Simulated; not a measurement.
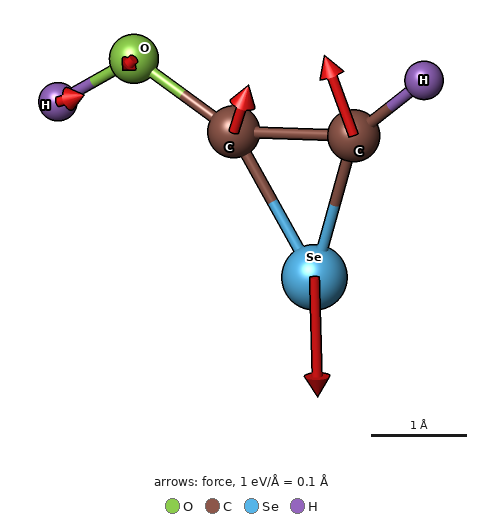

Starting geometry of C2H2OSe (coarse preliminary run) with the computed forces as red arrows. The picture is a ball-and-stick view, seen at a tilt.

The start comes from a force field.

Computed with an electronic-structure code, RKS PBE-D4/def2-SVP.

Input file:
```yaml
crystal:
  periodic: [false, false, false]
  atoms:
    - {symbol: O, position_ang: [0.044900, 1.323100, -0.767800]}
    - {symbol: C, position_ang: [-0.107000, 0.145300, -0.125800]}
    - {symbol: C, position_ang: [0.525500, -0.860300, 0.669100]}
    - {symbol: Se, position_ang: [-1.084900, -1.247300, 0.289800]}
    - {symbol: H, position_ang: [-0.799700, 1.735300, -1.294300]}
    - {symbol: H, position_ang: [1.463300, -1.160100, 1.182900]}
basis:
  gaussian: {orbitals: def2-SVP}
hamiltonian: {xc: pbe, dispersion: d4}
relax: {f_tol: 0.03, max_steps: 200}
```

Command:
```bash
dft run in.yaml --threads 2 --pin off --events-out ev --progress --plain --max-ram 4352MiB
```

Q: What follows when this structure is relaxed?

A: It isn't relaxed: the largest force vector, on Se4, is 13.32 eV/Å. The final displacements follow the starting forces only in part (cosine between the two patterns 0.78). The atom that moves furthest after the best rigid fit is Se4 (0.25 Å). Largest moves by element: Se 0.25 Å, H 0.25 Å, C 0.18 Å, O 0.04 Å. Among the contacts that change: C3–Se4 1.699 → 2.055 Å, C2–Se4 1.752 → 1.965 Å, C2–C3 1.429 → 1.299 Å, O1–H5 1.077 → 0.977 Å. Bond angles that change, for instance: C3–C2–Se4 63.6° → 74.9°, C2–Se4–C3 48.9° → 37.6°, O1–C2–Se4 150.4° → 139.4°. The energy falls by 235.8 kJ/mol in 7 geometry steps. The largest force component goes from 12 to 0.012 eV/Å.

Time and hardware: the run behind this (6 atoms in its input) needed 9.5 s of wall time on 2 threads of Arm Neoverse V2. The host was shared, so the time is rough. The program was a development build.
